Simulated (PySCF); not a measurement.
# NMR shielding calculation of Ge2H5Cl

System: Ge2H5Cl.
Method: GIAO PBE0/pcSseg-1 NMR shielding, non-relativistic, gas phase (PySCF 2.14.0).

The geometry comes from this level: GFN2-xTB. Figures and captions count atoms from 1; the log counts them from 0 in places.

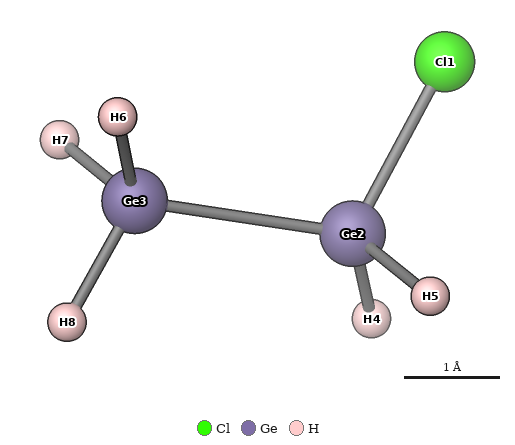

Fig. 1: The structure as given in the input (ball-and-stick view, seen at a tilt; atoms are numbered from 1 in the order of the input). Sticks mark near contacts. Bond lengths as drawn: Cl–Ge 2.10 Å, Ge–Ge 2.39 Å and Ge–H 1.50 to 1.52 Å.

**The input**
```
{"job": {"kind": "nmr", "xc": "PBE0", "basis": "pcSseg-1", "pop": false}, "charge": 0, "multiplicity": 1}
Cl     2.252986     1.426328    -0.454599
Ge     1.132530    -0.277690     0.046594
Ge    -1.216794     0.160901    -0.017256
H      1.577230    -1.372472    -0.911105
H      1.636118    -0.728921     1.409254
H     -1.639185     1.242504     0.929785
H     -1.696024     0.598656    -1.367689
H     -2.037804    -1.039895     0.340450
```

The first line tells a small driver script what to run in PySCF; the rest is the geometry in Å.

Launch command:
```bash
OMP_NUM_THREADS=1 python <driver script> task.json out
```

**The program's output**
```
coarse grid: 33512 points
cycle   1  E = -4616.0174243646  dE = -1.224e+00  |g| = 1.194e+00  |ddm| = 2.745e+00
cycle   2  E = -4615.9736647390  dE =  4.376e-02  |g| = 1.210e+00  |ddm| = 1.185e+00
cycle   3  E = -4616.1046811849  dE = -1.310e-01  |g| = 1.164e-01  |ddm| = 7.916e-01
cycle   4  E = -4616.1067394712  dE = -2.058e-03  |g| = 3.201e-02  |ddm| = 1.260e-01
cycle   5  E = -4616.1069546082  dE = -2.151e-04  |g| = 4.967e-03  |ddm| = 3.170e-02
cycle   6  E = -4616.1069569682  dE = -2.360e-06  |g| = 1.586e-03  |ddm| = 4.623e-03
final grid: 64688 points
cycle   7  E = -4616.1069312480  dE =  2.884e-08  |g| = 1.726e-03  |ddm| = 2.858e-03
cycle   8  E = -4616.1069311264  dE =  1.216e-07  |g| = 2.011e-03  |ddm| = 3.131e-03
cycle   9  E = -4616.1069317613  dE = -6.349e-07  |g| = 1.928e-04  |ddm| = 1.631e-03
cycle  10  E = -4616.1069317640  dE = -2.743e-09  |g| = 9.709e-06  |ddm| = 7.892e-05
cycle  11  E = -4616.1069317640  dE = -1.455e-11  |g| = 1.773e-06  |ddm| = 1.155e-05
```

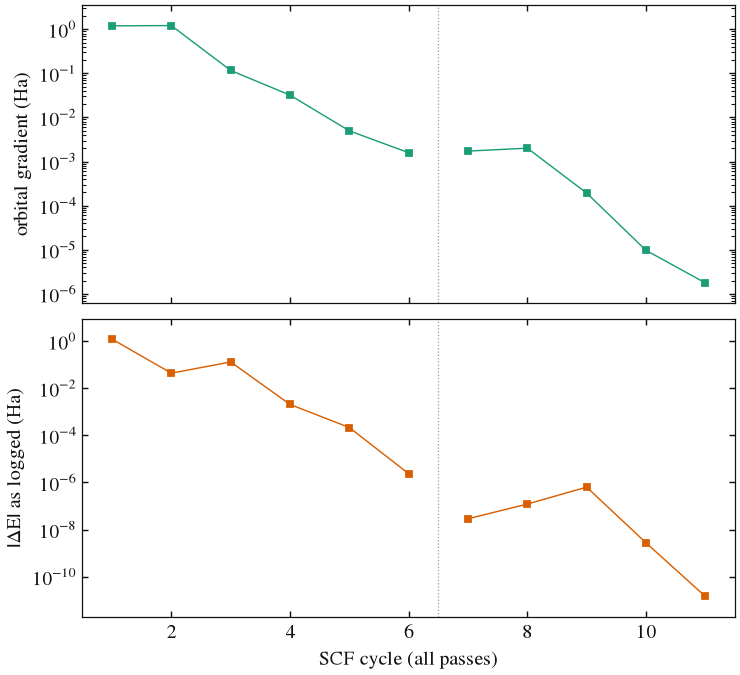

Fig. 2: Convergence of the self-consistent field: orbital gradient and size of the energy change against the SCF cycle. The dotted line marks the change from a coarse to the final integration grid. The first 6 cycles use a coarse grid, the final grid takes over at cycle 7, and the field converges after 11 cycles in all.

```
converged SCF energy = -4616.1069317640

GIAO shielding tensors (ppm)
atom      isotropic    diamagn.    paramagn.     s11        s22        s33       span
  0 Cl    1073.553    1148.201     -74.648    998.687   1110.634   1111.336    112.649
  1 Ge    1410.565    2754.723   -1344.158   1239.608   1356.612   1635.476    395.868
  2 Ge    1668.010    2755.469   -1087.459   1637.602   1650.390   1716.038     78.436
  3 H       26.222      27.664      -1.442     18.816     21.958     37.892     19.075
  4 H       26.219      27.659      -1.440     18.812     21.957     37.889     19.077
  5 H       28.236      28.518      -0.282     21.397     22.937     40.375     18.979
  6 H       28.236      28.518      -0.282     21.396     22.936     40.377     18.982
  7 H       28.386      28.619      -0.233     21.501     22.418     41.241     19.741
```

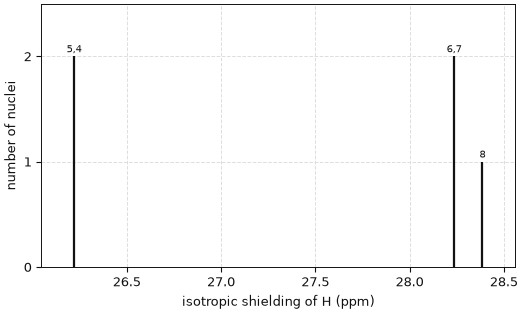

Fig. 3: Isotropic shieldings of the hydrogen nuclei in this fixed geometry, labelled by atom number; shielding grows to the right, so chemical shift grows to the left. The least shielded is H5 (26.2 ppm), the most shielded H8 (28.4 ppm).

**Summary**

| quantity | value |
| --- | --- |
| outcome | converged |
| total energy | −4616.106932 hartree |
| HOMO | −8.39 eV |
| LUMO | −0.49 eV |
| dipole moment | 1.84 D |
| isotropic shielding, Cl | 1073.6 ppm |
| isotropic shielding, Ge | 1410.6 to 1668.0 ppm |
| isotropic shielding, H | 26.2 to 28.4 ppm |
| hardware | 1 CPU thread, shared host |
| wall time | 11 s |
| peak memory | 0.76 GiB |

**Remarks**

Settings chosen away from the usual ones: PBE0/pcSseg-1. Spin–orbit coupling is left out, which matters for the heavy atoms.

Hardware used: one thread of Intel Xeon 6975P-C. The machine was shared with other jobs.
